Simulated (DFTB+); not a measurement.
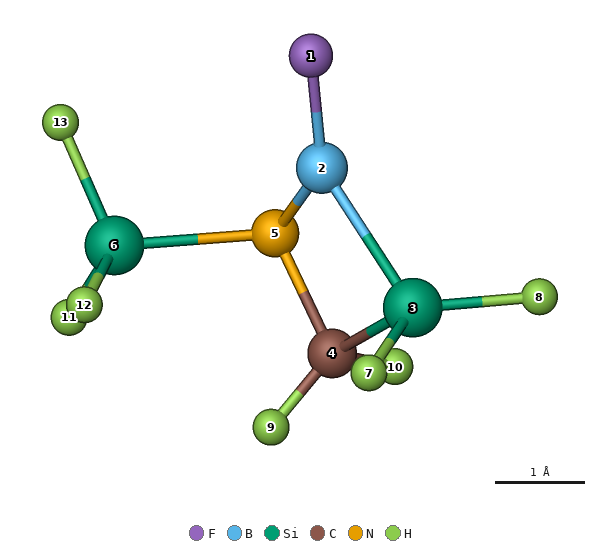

The starting structure (ball-and-stick view, seen at a tilt; atoms are numbered from 1 in the order of the input).

**Geometry relaxation, with input and output: CH₇BFNSi₂ (part 1 of 4)**

The run: geometry relaxation of CH₇BFNSi₂, SMILES FB1[SiH2]CN1[SiH3]. Method and program: GFN1-xTB, R-SCC, dispersion built in (DFTB+ 25.1).

The geometry: force field.

### Input file (dftb_in.hsd)
```
Geometry = GenFormat {
  <<< "start.gen"
}
Driver = GeometryOptimisation {
  Optimiser = Rational {}
  MaxSteps = 200
  Convergence = {
    GradElem = 0.003
  }
  AppendGeometries = Yes
}
Hamiltonian = xTB {
  Method = "GFN1-xTB"
  SCCTolerance = 1e-08
}
Analysis = {
  PrintForces = Yes
}
Options = {
  WriteResultsTag = Yes
}
InputVersion = 25.1
```

### File start.gen
```
13 C
F B Si C N H
   1  1     -1.328100     -0.536600     -2.334000
   2  2     -0.660500     -0.603300     -1.098900
   3  3      0.882300     -1.577000     -0.465600
   4  4      0.413900     -0.622700      0.981100
   5  5     -0.810500     -0.025400      0.313600
   6  3     -0.652000      1.791400      0.216600
   7  6      2.194600     -1.076300     -1.032900
   8  6      0.719000     -3.009700     -0.361800
   9  6      1.122100      0.097000      1.380300
  10  6      0.008300     -1.309000      1.822400
  11  6     -0.682900      2.353300      1.591100
  12  6      0.637000      2.134200     -0.421600
  13  6     -1.822800      2.349300     -0.575400
```

Launch command:
```bash
dftb+ > output.log
```

### Output
```
|  DFTB+ development version (commit: a23bfb2)

Reading input file 'dftb_in.hsd'
Parser version: 14

--------------------------------------------------------------------------------

Processed input in HSD format written to 'dftb_pin.hsd'

Starting initialization...
--------------------------------------------------------------------------------
OpenMP threads:              1
Chosen random seed:          288170920
Current stacksize:           unlimited
Mode:                        Geometry optimisation relaxation
Self consistent charges:     Yes
SCC-tolerance:                 0.100000E-07
Max. scc iterations:                    100
Shell resolved Hubbard:      Yes
Spin polarisation:           No
Nr. of up electrons:            17.000000
Nr. of down electrons:          17.000000
Periodic boundaries:         No
Electronic solver:           Relatively robust
Mixer:                       Broyden mixer
Mixing parameter:                  0.200000
Nr. of chrg. vec. in memory:            100
Max. SCC-cycles:                        100
Max. nr. of geometry steps:             200
tblite library version:      0.3.0
-> parametrization:          GFN1-xTB
-> repulsion:                Yes
-> dispersion:               Yes
-> halogen bonding:          Yes
-> electrostatics:           Yes
   -> isotropic:             Yes
   -> anisotropic:           No
   -> third-order:           Yes
Electronic temperature:              0.950045E-03 H      0.258520E-01 eV
Initial charges:             Set automatically (system chrg:   0.000E+00)
Included shells:             F:  s, p
                             B:  s, p
                            Si:  s, p, d
                             C:  s, p
                             N:  s, p
                             H:  s, s2
Extra options:
                             Mulliken analysis
                             Force calculation
Force type                   original

--------------------------------------------------------------------------------

***  Geometry step: 0

 iSCC Total electronic   Diff electronic      SCC error
    1   -0.19352517E+02    0.00000000E+00    0.13520868E+01
    2   -0.19448477E+02   -0.19352517E+02    0.87321122E+00
    3   -0.19453790E+02   -0.95960626E-01    0.62212438E+00
    4   -0.19443422E+02   -0.53124151E-02    0.65298144E+00
    5   -0.19490402E+02    0.10367805E-01    0.91260470E-01
    6   -0.19492867E+02   -0.46980330E-01    0.45396102E-01
    7   -0.19493232E+02   -0.24651140E-02    0.11890346E-01
    8   -0.19493252E+02   -0.36486305E-03    0.57598183E-02
    9   -0.19493259E+02   -0.19268408E-04    0.86149779E-03
   10   -0.19493259E+02   -0.78693076E-05    0.16370133E-02
   11   -0.19493260E+02    0.19550454E-06    0.24070519E-03
   12   -0.19493260E+02   -0.35275548E-06    0.13705257E-03
   13   -0.19493260E+02   -0.82690157E-08    0.84505453E-04
   14   -0.19493260E+02   -0.18811690E-08    0.15853573E-04
   15   -0.19493260E+02   -0.10068746E-08    0.18067198E-05
   16   -0.19493260E+02   -0.52313709E-10    0.13106595E-05
   17   -0.19493260E+02   -0.72830630E-12    0.64700102E-06
   18   -0.19493260E+02   -0.24868996E-12    0.12042204E-06
   19   -0.19493260E+02   -0.92370556E-13    0.48314197E-07
   20   -0.19493260E+02    0.35527137E-14    0.33896681E-08

Total Energy:                      -19.3629689211 H         -526.8932 eV
Extrapolated to 0K:                -19.3629689211 H         -526.8932 eV
Total Mermin free energy:          -19.3629689211 H         -526.8932 eV
Force related energy:              -19.3629689211 H         -526.8932 eV

total energy  -1.9362969E+01 H       energy change -1.9362969E+01 H
gradient norm  1.2190513E-01 H/a0    max. gradient  5.8555673E-02 H/a0
step length    0.0000000E+00 a0      max. step      0.0000000E+00 a0

--------------------------------------------------------------------------------

***  Geometry step: 1

 iSCC Total electronic   Diff electronic      SCC error
    1   -0.19505166E+02    0.00000000E+00    0.21161333E-01
    2   -0.19505316E+02   -0.11906792E-01    0.11188521E-01
    3   -0.19505355E+02   -0.14955715E-03    0.59098221E-02
    4   -0.19505357E+02   -0.39055780E-04    0.23278949E-02
    5   -0.19505357E+02   -0.15393183E-05    0.71065483E-03
    6   -0.19505357E+02   -0.62107203E-06    0.31720432E-03
    7   -0.19505357E+02   -0.49503765E-07    0.14233726E-03
    8   -0.19505357E+02   -0.85273584E-08    0.48356187E-04
    9   -0.19505357E+02   -0.13719266E-08    0.71700294E-05
   10   -0.19505357E+02   -0.19712232E-09    0.31430559E-05
   11   -0.19505357E+02   -0.14406254E-10    0.12798431E-05
   12   -0.19505357E+02   -0.28030911E-11    0.28478876E-06
   13   -0.19505357E+02   -0.29487524E-12    0.71792389E-07
   14   -0.19505357E+02   -0.14210855E-13    0.13724685E-07
   15   -0.19505357E+02    0.00000000E+00    0.53463136E-08

Total Energy:                      -19.3743864693 H         -527.2039 eV
Extrapolated to 0K:                -19.3743864693 H         -527.2039 eV
Total Mermin free energy:          -19.3743864693 H         -527.2039 eV
Force related energy:              -19.3743864693 H         -527.2039 eV

total energy  -1.9374386E+01 H       energy change -1.1417548E-02 H
gradient norm  7.3669528E-02 H/a0    max. gradient  3.0586907E-02 H/a0
step length    1.2014544E-01 a0      max. step      5.7710426E-02 a0

--------------------------------------------------------------------------------

***  Geometry step: 2

 iSCC Total electronic   Diff electronic      SCC error
    1   -0.19522882E+02    0.00000000E+00    0.25132267E-01
    2   -0.19523075E+02   -0.17525215E-01    0.19063970E-01
    3   -0.19523133E+02   -0.19271107E-03    0.89302798E-02
    4   -0.19523135E+02   -0.57894513E-04    0.30795753E-02
    5   -0.19523136E+02   -0.22190079E-05    0.83823315E-03
    6   -0.19523137E+02   -0.11492647E-05    0.38025820E-03
    7   -0.19523137E+02   -0.76002777E-07    0.18694605E-03
    8   -0.19523137E+02   -0.15071411E-07    0.51917230E-04
    9   -0.19523137E+02   -0.27760727E-08    0.10154314E-04
   10   -0.19523137E+02   -0.37335113E-09    0.44394209E-05
   11   -0.19523137E+02   -0.26755487E-10    0.20049971E-05
   12   -0.19523137E+02   -0.43485215E-11    0.32633570E-06
   13   -0.19523137E+02   -0.60040861E-12    0.62845501E-07
   14   -0.19523137E+02   -0.35527137E-14    0.22011914E-07
   15   -0.19523137E+02   -0.10658141E-13    0.74326955E-08

Total Energy:                      -19.3828862497 H         -527.4352 eV
Extrapolated to 0K:                -19.3828862497 H         -527.4352 eV
Total Mermin free energy:          -19.3828862497 H         -527.4352 eV
Force related energy:              -19.3828862497 H         -527.4352 eV

total energy  -1.9382886E+01 H       energy change -8.4997803E-03 H
gradient norm  5.4627540E-02 H/a0    max. gradient  2.4301590E-02 H/a0
step length    1.8898299E-01 a0      max. step      7.5986898E-02 a0

--------------------------------------------------------------------------------

***  Geometry step: 3

 iSCC Total electronic   Diff electronic      SCC error
    1   -0.19531480E+02    0.00000000E+00    0.12847380E-01
    2   -0.19531490E+02   -0.83438572E-02    0.95756067E-02
    3   -0.19531493E+02   -0.92512450E-05    0.38459855E-02
    4   -0.19531493E+02   -0.31749619E-05    0.51239520E-03
    5   -0.19531493E+02   -0.58397633E-06    0.24106916E-03
    6   -0.19531493E+02   -0.28949763E-07    0.79508707E-04
    7   -0.19531493E+02   -0.44754529E-08    0.40352327E-04
    8   -0.19531493E+02   -0.32100544E-09    0.72132612E-05
    9   -0.19531493E+02   -0.24369839E-09    0.34338533E-05
   10   -0.19531493E+02   -0.20872193E-10    0.78446798E-06
   11   -0.19531493E+02   -0.82778229E-12    0.91876824E-07
   12   -0.19531493E+02   -0.67501560E-13    0.49593697E-07
   13   -0.19531493E+02   -0.35527137E-14    0.98859851E-08

Total Energy:                      -19.3865287410 H         -527.5343 eV
Extrapolated to 0K:                -19.3865287410 H         -527.5343 eV
Total Mermin free energy:          -19.3865287410 H         -527.5343 eV
Force related energy:              -19.3865287410 H         -527.5343 eV

total energy  -1.9386529E+01 H       energy change -3.6424914E-03 H
gradient norm  5.1408567E-02 H/a0    max. gradient  2.6386211E-02 H/a0
step length    1.1160595E-01 a0      max. step      5.2882692E-02 a0

--------------------------------------------------------------------------------

***  Geometry step: 4

 iSCC Total electronic   Diff electronic      SCC error
    1   -0.19544335E+02    0.00000000E+00    0.20171668E-01
    2   -0.19544389E+02   -0.12841306E-01    0.14821530E-01
    3   -0.19544403E+02   -0.53925615E-04    0.64501477E-02
    4   -0.19544404E+02   -0.14259404E-04    0.16634530E-02
    5   -0.19544404E+02   -0.86869117E-06    0.61711063E-03
    6   -0.19544404E+02   -0.33635872E-06    0.15031827E-03
    7   -0.19544404E+02   -0.31528458E-07    0.71569279E-04
    8   -0.19544404E+02   -0.48018620E-08    0.18673599E-04
    9   -0.19544404E+02   -0.92435926E-09    0.48081357E-05
   10   -0.19544404E+02   -0.55813132E-10    0.22057316E-05
   11   -0.19544404E+02   -0.54818372E-11    0.66277011E-06
   12   -0.19544404E+02   -0.48316906E-12    0.56185366E-07
   13   -0.19544404E+02   -0.11368684E-12    0.57187505E-08

Total Energy:                      -19.3920475004 H         -527.6845 eV
Extrapolated to 0K:                -19.3920475004 H         -527.6845 eV
Total Mermin free energy:          -19.3920475004 H         -527.6845 eV
Force related energy:              -19.3920475004 H         -527.6845 eV

total energy  -1.9392048E+01 H       energy change -5.5187593E-03 H
gradient norm  4.3249783E-02 H/a0    max. gradient  1.5674448E-02 H/a0
step length    2.3756604E-01 a0      max. step      1.0973571E-01 a0

--------------------------------------------------------------------------------

***  Geometry step: 5

 iSCC Total electronic   Diff electronic      SCC error
    1   -0.19549180E+02    0.00000000E+00    0.99958318E-02
    2   -0.19549214E+02   -0.47759499E-02    0.56926207E-02
    3   -0.19549221E+02   -0.33443558E-04    0.37447790E-02
    4   -0.19549222E+02   -0.75627160E-05    0.95906187E-03
    5   -0.19549222E+02   -0.44886553E-06    0.35643321E-03
    6   -0.19549222E+02   -0.10310589E-06    0.12517826E-03
    7   -0.19549222E+02   -0.10279091E-07    0.44975243E-04
    8   -0.19549222E+02   -0.15056933E-08    0.12871532E-04
    9   -0.19549222E+02   -0.38935966E-09    0.29494211E-05
   10   -0.19549222E+02   -0.10960122E-10    0.95655588E-06
   11   -0.19549222E+02   -0.98054898E-12    0.31810125E-06
   12   -0.19549222E+02   -0.19895197E-12    0.38196525E-07
   13   -0.19549222E+02   -0.17763568E-13    0.75233126E-08

Total Energy:                      -19.3946771795 H         -527.7560 eV
Extrapolated to 0K:                -19.3946771795 H         -527.7560 eV
Total Mermin free energy:          -19.3946771795 H         -527.7560 eV
Force related energy:              -19.3946771795 H         -527.7560 eV

total energy  -1.9394677E+01 H       energy change -2.6296791E-03 H
gradient norm  4.1351468E-02 H/a0    max. gradient  1.4947286E-02 H/a0
step length    1.4161285E-01 a0      max. step      5.3604420E-02 a0

--------------------------------------------------------------------------------

***  Geometry step: 6

 iSCC Total electronic   Diff electronic      SCC error
    1   -0.19552633E+02    0.00000000E+00    0.17047955E-01
    2   -0.19552698E+02   -0.34114557E-02    0.11193596E-01
    3   -0.19552712E+02   -0.64984693E-04    0.58027878E-02
    4   -0.19552713E+02   -0.14047435E-04    0.13082430E-02
    5   -0.19552713E+02   -0.92495095E-06    0.63225421E-03
    6   -0.19552713E+02   -0.15454241E-06    0.26502840E-03
    7   -0.19552713E+02   -0.15305812E-07    0.69765038E-04
    8   -0.19552713E+02   -0.21591191E-08    0.20119284E-04
    9   -0.19552713E+02   -0.41914205E-09    0.32821717E-05
   10   -0.19552713E+02   -0.42035708E-10    0.15264790E-05
   11   -0.19552713E+02   -0.31796787E-11    0.25537320E-06
   12   -0.19552713E+02   -0.79936058E-12    0.51905046E-07
   13   -0.19552713E+02   -0.24868996E-13    0.14854636E-07
   14   -0.19552713E+02    0.00000000E+00    0.31266643E-08

Total Energy:                      -19.3982057509 H         -527.8520 eV
Extrapolated to 0K:                -19.3982057509 H         -527.8520 eV
Total Mermin free energy:          -19.3982057509 H         -527.8520 eV
Force related energy:              -19.3982057509 H         -527.8520 eV

total energy  -1.9398206E+01 H       energy change -3.5285715E-03 H
gradient norm  4.1213926E-02 H/a0    max. gradient  1.6857460E-02 H/a0
step length    2.0800174E-01 a0      max. step      7.9902555E-02 a0

--------------------------------------------------------------------------------

***  Geometry step: 7

 iSCC Total electronic   Diff electronic      SCC error
    1   -0.19553039E+02    0.00000000E+00    0.17830348E-01
    2   -0.19553074E+02   -0.32615694E-03    0.13865635E-01
    3   -0.19553082E+02   -0.34761239E-04    0.60563333E-02
    4   -0.19553083E+02   -0.76710415E-05    0.85861132E-03
    5   -0.19553083E+02   -0.95396865E-06    0.34232289E-03
    6   -0.19553083E+02   -0.12184699E-06    0.17779922E-03
    7   -0.19553083E+02   -0.86873655E-08    0.58814853E-04
    8   -0.19553083E+02   -0.74623330E-09    0.14914740E-04
    9   -0.19553083E+02   -0.43971937E-09    0.18588429E-05
   10   -0.19553083E+02   -0.53631766E-10    0.84731838E-06
   11   -0.19553083E+02   -0.61817218E-12    0.40129954E-06
   12   -0.19553083E+02   -0.14210855E-12    0.10998047E-06
   13   -0.19553083E+02   -0.14210855E-13    0.16771916E-07
   14   -0.19553083E+02    0.71054274E-14    0.17394246E-08

Total Energy:                      -19.4011043884 H         -527.9309 eV
Extrapolated to 0K:                -19.4011043884 H         -527.9309 eV
Total Mermin free energy:          -19.4011043884 H         -527.9309 eV
Force related energy:              -19.4011043884 H         -527.9309 eV
```

The DFTB+ run behind this (13 atoms in its input) needed 1.3 s (wall time) on one thread of AMD EPYC 7R43 (Zen 3). The host was shared with other jobs, which can slow a run.
